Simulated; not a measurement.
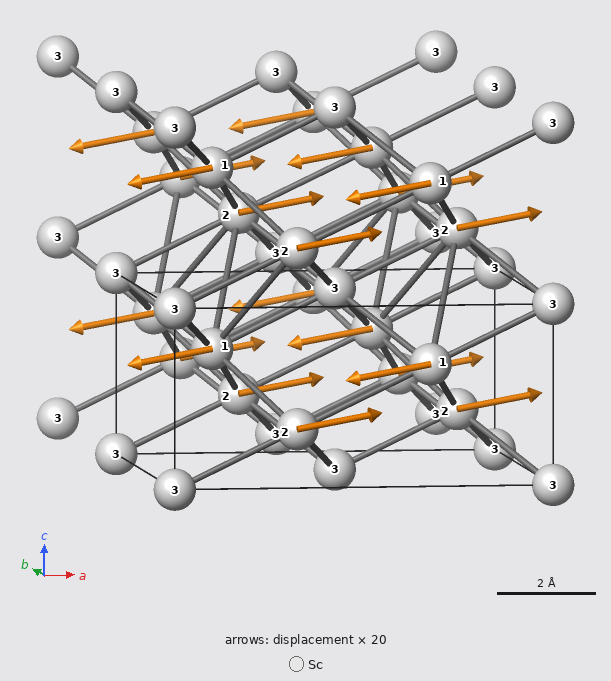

This is a relaxation of crystalline Sc (built on the Te_12 type) (coarse preliminary run). The starting structure is drawn; orange arrows show the displacements (the part carried along by the change of the cell is left out), 20 times their true length.

The picture is a ball-and-stick view of the conventional cell (2 times the calculation's cell), repeated 1 × 2 × 2 with one cell outlined, seen slightly off an axis. Lengths and directions refer to the drawn axes.

Case: Te type (C2/m, No. 12).

The calculation used DFT PBE, scalar-relativistic, plane waves, PAW.

The input:
```yaml
crystal:
  lattice:
    - [4.0080098704, -2.2445839741, 0.0]
    - [4.0080098704, 2.2445839741, 0.0]
    - [-0.1234843031, 0.0, 3.7460376138]
  atoms:
    - { symbol: Sc, position: [0.676, 0.676, 0.675] }
    - { symbol: Sc, position: [0.324, 0.324, 0.325] }
    - { symbol: Sc, position: [0.0, 0.0, 0.0] }
basis:
  ecutwfc: 420
kpoints:
  mp_grid: { grid: [4, 4, 4] }
hamiltonian:
  xc: pbe
scf:
  occupations: { method: gaussian, width: 0.1 }
  lower_state_search: "off"
output:
  forces: true
  stress: true
  eigenvalues: true
relax:
  adjacent_minimum: "off"
  f_tol: 0.04
  max_steps: 70
  cell: { stress_tol: 0.4 }
```

Q: Describe the change and its energy.

A: The largest moves relative to the cell, 0.091 Å, are those of Sc1 and Sc2. Sc1 goes along [−1 0 −1]. The volume changes by +9.7 %, with a 8.016 → 10.294 Å (+28.4 %), b 4.489 → 4.670 Å (+4.0 %), c 3.748 → 3.240 Å (−13.6 %), β 91.9° → 108.3°. Some distances before and after: Sc1–Sc1 3.748 → 3.240 Å, Sc1–Sc3 2.832 → 3.257 Å, Sc1–Sc2 2.876 → 3.275 Å, Sc1–Sc3 (another image) 3.632 → 3.275 Å. Bond angles that change, for instance: Sc1–Sc3–Sc2 74.5° → 60.2°, Sc1–Sc3–Sc1 105.5° → 119.8°, Sc1–Sc3–Sc2 80.3° → 89.1°. The space group (tolerance 0.01 Å) goes from C2/m (No. 12) to Immm (No. 71). The energy falls by 382 meV per atom in 12 accepted moves (15 points after the start). Largest force component: 0.55 eV/Å at the start, 0.00028 eV/Å at the end. The pressure goes from 6.60 to 0.02 GPa. At 3 points the geometry stayed and the basis and grid were re-selected for the new cell (energy shift of 1.7 meV per atom at most each time).

Limits of the set-up: the k-point mesh is coarse for a cell with partly filled bands.

Timing: the PBE cell relaxation behind this (3 atoms in its input) took 48 s of wall time on one thread (processor not recorded). The program was a development build.
